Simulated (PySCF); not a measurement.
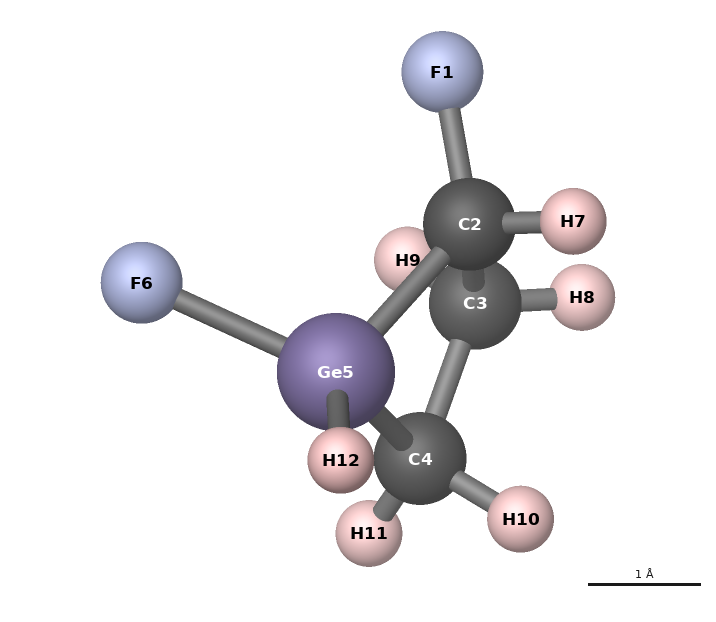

Atoms carry their numbers in the input. Geometry: a frame of a GFN2-xTB molecular-dynamics simulation, not a minimum.

Estimate the angles F1–C2–Ge5, F1–C2–H7, C2–C3–C4, C2–C3–H8, C2–Ge5–F6, C3–C2–Ge5, C3–C2–H7, C4–C3–H9, C4–Ge5–F6, C4–Ge5–H12, Ge5–C4–H11, F6–Ge5–H12.

| angle | degrees |
| --- | --- |
| F1–C2–Ge5 | 128.2 |
| F1–C2–H7 | 102.0 |
| C2–C3–C4 | 98.0 |
| C2–C3–H8 | 111.2 |
| C2–Ge5–F6 | 104.0 |
| C3–C2–Ge5 | 93.7 |
| C3–C2–H7 | 116.5 |
| C4–C3–H9 | 111.4 |
| C4–Ge5–F6 | 116.3 |
| C4–Ge5–H12 | 123.3 |
| Ge5–C4–H11 | 127.4 |
| F6–Ge5–H12 | 106.6 |

Cost: the PBE0/pcSseg-1 NMR shielding run behind this (12 atoms in its input) took 44 s (wall time) on one thread (processor not recorded).
